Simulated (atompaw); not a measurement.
**Pseudopotential generation for Ni: PAW (atompaw), PBE**

Task: generate the file, and judge it by its logarithmic derivatives, its ghosts and its cutoff.

The numbers are computed with atompaw 4.2.0.5 (PBE, scalar-relativistic, spin-unpolarised reference atom).

## Step 1: Starting point

Typed settings, in words:

* element: nickel (Ni, Z = 28)
* type: PAW
* frozen core: [Ar]
* valence charge: 10
* reference configuration: 3d8 4s1 4p1
* partial waves: 4s (bound): rc 3.00 bohr; 4s channel at -0.1 Ry: rc 3.00 bohr; 4p (bound): rc 3.00 bohr; 4p channel at 1.7 Ry: rc 3.00 bohr; 3d (bound): rc 1.20 bohr; 3d channel at 0.1 Ry: rc 1.20 bohr
* local potential: ultrasoft scheme with l = 3 at 0 Ry, radius 2.20 bohr
* core correction: smooth core density matched at 1.80 bohr
* augmentation charge: besselshape compensation charge, radius 2.30 bohr; PAW radius 3.00 bohr; waves and projectors: custom polynom vanderbiltortho

An earlier all-electron run gives the scale for the radii.

All-electron outer shells of the reference configuration (PBE, scalar-relativistic, ld1.x):

| shell | level (eV) | outermost node (bohr) | outermost maximum (bohr) |
| --- | --- | --- | --- |
| 3s | -113.04 | 0.30 | 0.64 |
| 3p | -73.38 | 0.27 | 0.65 |
| 3d | -10.81 | – | 0.63 |
| 4s | -6.88 | 0.92 | 2.18 |
| 4p | -2.11 | 1.00 | 3.02 |

## Step 2: The generation run

File Ni.input:

```
Ni 28
GGA-PBE scalarrelativistic loggrid 1500 logderivrange -3 5 201
4 4 3 0 0 0
4 0 1
4 1 1
3 2 8
0 0 0
c
c
c
v
c
c
v
v
2
3.00 2.30 2.20 1.80
y
-0.1
n
y
1.7
n
y
0.1
n
custom polynom vanderbiltortho besselshape
3 0 ultrasoft
3.00
3.00
3.00
3.00
1.20
1.20
PWSCFOUT
UPFDX 0.0125d0 UPFXMIN -7.d0 UPFZMESH 28.d0
END
```

Command:

```sh
$ atompaw < Ni.input > Ni.log
```

What the program wrote to the file Ni (summary file):

```text
 Completed calculations for Ni (AE)

 Exchange-correlation type: GGA, Perdew-Burke-Ernzerhof

 Radial integration grid is logarithmic 
 r0 =   2.9784097E-04 h =   8.3395472E-03   n =      1500 rmax =   8.0000000E+01

 Scalar relativistic calculation

 AEatom converged in  44 iterations
   nz     =  28.00
   delta  =       1.749565574759E-17

 All Electron Orbital energies:         
  n  l      occupancy      energy
  1  0      2.0000000E+00 -6.0373242E+02
  2  0      2.0000000E+00 -7.2301743E+01
  3  0      2.0000000E+00 -8.3085782E+00
  4  0      1.0000000E+00 -5.0587996E-01
  2  1      6.0000000E+00 -6.2221958E+01
  3  1      6.0000000E+00 -5.3932110E+00
  4  1      1.0000000E+00 -1.5546010E-01
  3  2      8.0000000E+00 -7.9459778E-01

 Total energy
   Total                    :    -3040.73659270920234

 ---
 Completed calculations for Ni (SC)

 Exchange-correlation type: GGA, Perdew-Burke-Ernzerhof

 Radial integration grid is logarithmic 
 r0 =   2.9784097E-04 h =   8.3395472E-03   n =      1500 rmax =   8.0000000E+01

 Scalar relativistic calculation

 SCatom converged in   1 iterations
   nz     =  28.00
   delta  =       4.502580436896E-17

 Valence Electron Orbital energies:         
  n  l      occupancy      energy
   4  0      1.0000000E+00 -5.0587996E-01
   4  1      1.0000000E+00 -1.5546010E-01
   3  2      8.0000000E+00 -7.9459778E-01

 Total energy
   Total                    :    -3040.73659270631333
   Valence                  :     -184.85309705766548

 PAW parameters: 
       lmax =            2
         rc =    3.0176839140733493     
        irc =         1107
   rc_shape =    2.3108003180996577     
    rc_vloc =    2.2164142749100937     
    rc_core =    1.8143219002796609     
   Vloc: Non norm-conserving form with l= 3;e=   0.0000E+00
   Projector type: polynomial pseudization + Vanderbilt ortho.
   Bessel compensation charge shape zeroed at   2.3108E+00

 Number of basis functions     6
 No.   n  nodes  l      Energy         Cp coeff         Occ
  1    4    3    0   -0.5058800E+00  0.9717275E+03  0.1000000E+01
  2  999    4    0   -0.1000000E+00  0.5209483E+02  0.0000000E+00
  3    4    2    1   -0.1554601E+00  0.1590359E+03  0.1000000E+01
  4  999    3    1    0.1700000E+01  0.2493378E+01  0.0000000E+00
  5    3    0    2   -0.7945978E+00  0.1408370E+03  0.8000000E+01
  6  999    1    2    0.1000000E+00  0.5301737E+03  0.0000000E+00

 Eigenvalues of overlap operator (in the basis of projectors):
    1        2.68573382E-03
    2        1.35432994E-01
    3        2.33237432E+00
    4        7.39751820E+01
    5        4.78543319E+02
    6        1.35888003E+04

 Orbital leakage outside PAW augmentation regions
   orb  is_core?  %out_of_sphere
   1 0    T           0.00
   2 0    T           0.00
   3 0    T           0.00
   4 0    F          33.28
   2 1    T           0.00
   3 1    T           0.00
   4 1    F          67.15
   3 2    F           1.03

 Summary of PAW energies
   Total valence energy     :   -184.85309756574381
   Smooth energy            :     44.50578758444422
   One center               :   -229.35888515018803
   Smooth kinetic           :     49.72567477062755
   Vloc energy              :      0.18898570091899
   Smooth exch-corr         :     -8.36663422639346
   One-center xc            :   -117.96759852524634
```

Wall time 5.1 s (1 thread of Intel Xeon 6975P-C, shared host).

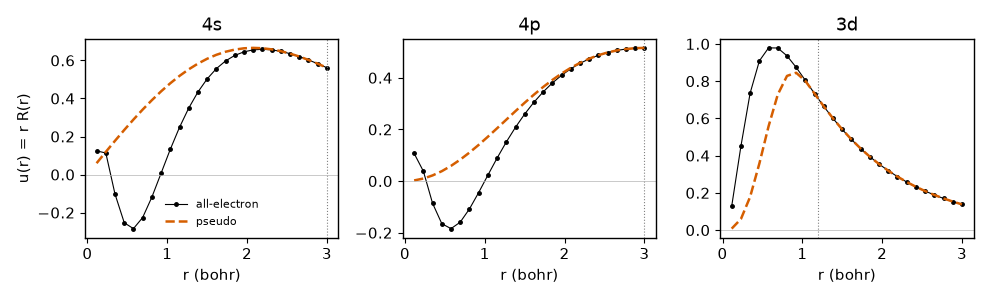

Bound waves of the atom and their pseudo partners (4s, 4p, 3d), with the matching radii dotted. The curves join 26 sampled radii, too few to resolve the innermost nodes.

## Step 3: Logarithmic derivatives

Taken from the files of the generation run. The phase is arctan(r·u′/u) with u = r·R, unwrapped, with energies in Ry. A pole is an energy at which the radial function vanishes at the test radius. The pseudo phase is shifted by a multiple of π to meet the all-electron one at the reference energy. Levels narrower than the energy grid can be missing from the poles. The last column is the largest difference on the grid between −1 and +1 Ry.

| channel | radius (bohr) | reference (Ry) | poles AE | poles PS | window around the reference with phases within 0.05 rad (Ry) | largest difference near zero (rad) |
| --- | --- | --- | --- | --- | --- | --- |
| s | 3.02 | -0.51 | 0.30 | 0.30 | the whole range | 0.000 |
| p | 3.02 | -0.16 | 1.15 | 1.15 | below 3.4 | 0.000 |
| d | 3.02 | -0.79 | -0.76, 2.69 | -0.76, 2.80 | below 3.8 | 0.007 |

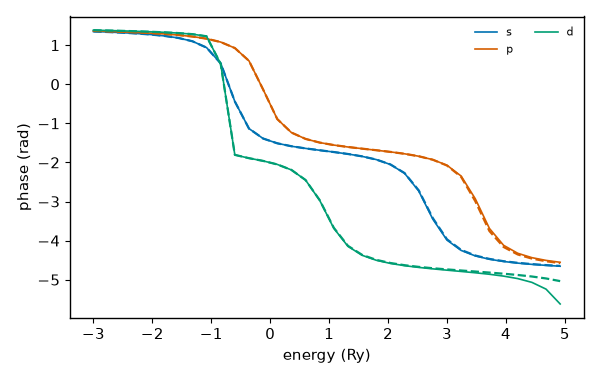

All-electron (solid) and pseudo (dashed) phases against energy.

## Step 4: Plane-wave convergence, by spherical Bessel functions

A separate test, outside the generator: the pseudo-atom's Hamiltonian at the reference potential is diagonalised in spherical Bessel functions j_l(qr) that vanish at 20 bohr, with q² up to the cutoff.

All-electron valence levels (Ry): 4s -0.5059, 4p -0.1555, 3d -0.7946. The lowest levels of each channel (Ry) by cutoff; the last column sums, over occupied levels, occupation times the distance from the level at 400 Ry. A positive value at high cutoff is not a bound level.

```
cutoff (Ry)     s #1     p #1     d #1    f #1  Σ f·Δε (mRy)
          8  -0.5059  -0.1555   0.0336  0.0933        6625.6
         15  -0.5059  -0.1555   0.0316  0.0933        6609.4
         21  -0.5059  -0.1555   0.0272  0.0933        6574.7
         35  -0.5059  -0.1555  -0.4250  0.0933        2956.3
         50  -0.5059  -0.1555  -0.7649  0.0933         237.8
         60  -0.5059  -0.1555  -0.7883  0.0933          49.9
         90  -0.5059  -0.1555  -0.7923  0.0933          18.4
        110  -0.5059  -0.1555  -0.7940  0.0933           5.0
        120  -0.5059  -0.1555  -0.7943  0.0933           2.2
        160  -0.5059  -0.1555  -0.7944  0.0933           1.1
        180  -0.5059  -0.1555  -0.7945  0.0933           0.4
        230  -0.5059  -0.1555  -0.7946  0.0933           0.2
        400  -0.5059  -0.1555  -0.7946  0.0933           0.0
```

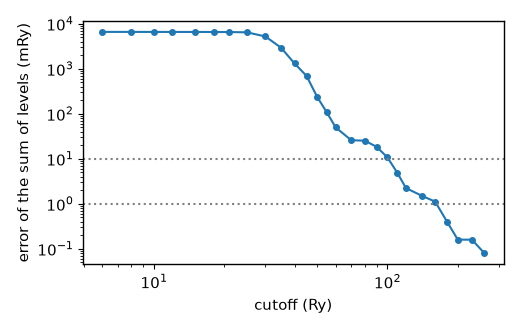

Occupation-weighted error of the valence levels against the cutoff; the dotted lines mark 10 and 1 mRy.

The sum stays within 10 mRy from 110 Ry and within 1 mRy from 180 Ry. The sum leaves out empty levels, which can need more. Ghost test: no level below the all-electron spectrum of its channel (s, p, d, f tested).

## Step 5: What came out

| quantity | value |
| --- | --- |
| cutoffs for 10 and 1 mRy, occupied levels | 110 Ry and 180 Ry |
| bound ghosts | none found |
| largest phase difference near zero energy, channels read | 0.007 rad |
| lowest eigenvalue of the overlap (Bessel basis) | 0.010 (s) |
| share of valence orbitals outside the PAW sphere | 4s 33 %, 4p 67 %, 3d 1 % |
| UPF file | written |

The potential is hard: the looser tolerance needs 110 Ry. The slowest occupied level is 3d: taken alone it needs 110 Ry to come within 1 mRy, against 6 Ry or less for 4s. It is free of bound ghosts as far as tested. Near zero energy the phases of the channels with partial waves agree within 0.007 rad. All of this concerns the isolated atom, not yet a solid.
